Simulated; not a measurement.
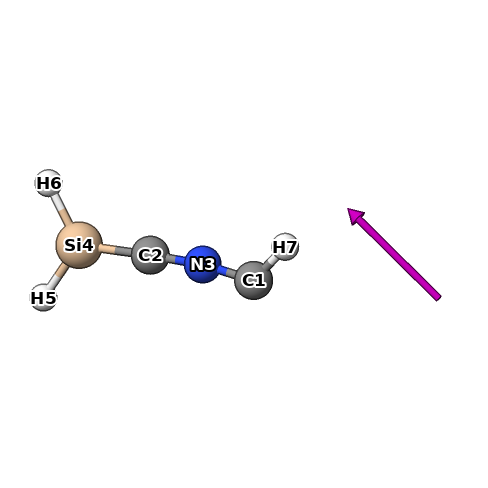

The arrow beside the molecule shows the direction of the dipole moment, from the negative to the positive end (its length means nothing). The computed structure is the end point of a PBE0-D4/def2-TZVP optimisation. No frequency run is at hand to confirm it as a minimum. Method: RKS PBE0-D4/def2-TZVP.

### How large is the dipole moment?

2.04 D; it points from the side of C1, H7 to the side of H6 (the outermost atoms at the two ends).

Cost: the PBE0-D4/def2-TZVP run behind this (7 atoms in its input) needed 27 s of wall time on 2 threads of Arm Neoverse V2. The host was shared, so the time is rough. The program was a development build.
